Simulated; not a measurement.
**GaAs (slab): density, localisation and related maps**

```
Ga As
1.0
     4.11800    0.00000    0.00000
    -2.05900    3.56629    0.00000
     0.00000    0.00000   28.00000
Ga As
1 1
Direct
  0.33333 0.66667 0.51275
  0.66667 0.33333 0.48725
```

A point of a scan over the structure, not its minimum; not relaxed (largest force 0.5 eV/Å); PAW files of the earlier set (soft_1).

Theory: DFT PBE, scalar-relativistic, plane waves, PAW.

The density is the valence pseudo-density of a PAW calculation; it isn't the true density close to the nuclei.

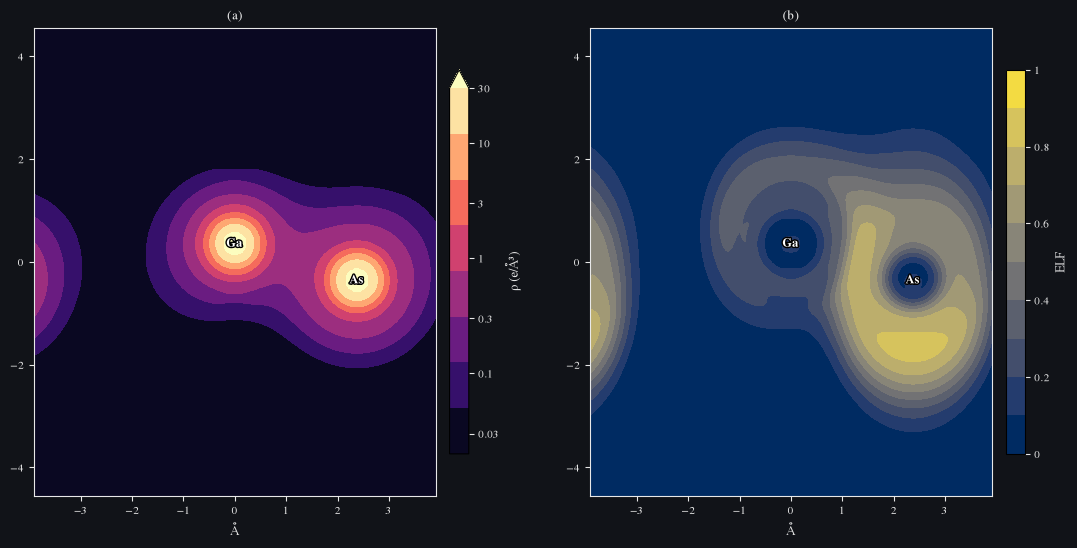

Figure 1. (a) valence pseudo-density; (b) electron localisation function on the (110) plane of the calculation cell, a cut from vacuum to vacuum.

Q: Read the bonding off the picture.

A:
- Atoms in the plane: Ga and As.
- Ga–As (2.48 Å): ρ at the midpoint is about 0.46 e/Å³; the ELF is about 0.70 at the midpoint.
- The density dies away to nearly zero in the vacuum.
- The ELF also peaks beside As, away from the bonds: lone-pair regions.

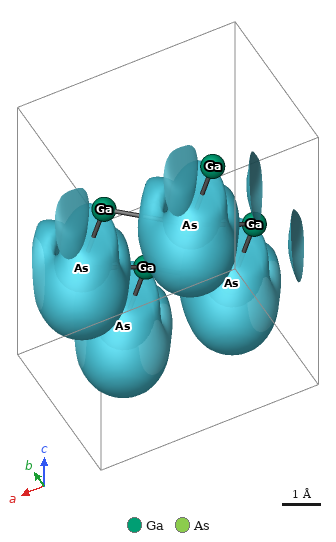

Figure 2. Isosurface of the ELF at 0.6 (cyan), seen at an oblique angle. Only the valence region is drawn (cores and ρ < 0.01 e/Å³ removed). Sticks mark near contacts.

Q: Where are the electrons localised?

A: At this value the surface marks out one region on As in which the atom's valence shell and bonds are merged, counted in one cell of 2 atoms. Counts are for one cell; the picture repeats the cell along the surface.

Q: Does the calculation give a band gap?

A: It is gapped, with a Kohn–Sham gap of 1.1 eV on the k-point mesh, an upper bound to the gap of this method.

Time and hardware: the PBE single point behind this (2 atoms in its input) took 21 s of wall time on one thread of Arm Neoverse N1, with a peak memory of 0.49 GiB. Command: `dft run input.yaml --threads 1 --pin off --max-ram 3072MiB --backend cpu --events-out ev --progress --plain --runs-dir out`. The host was shared, so the time is rough. The program was a development build.
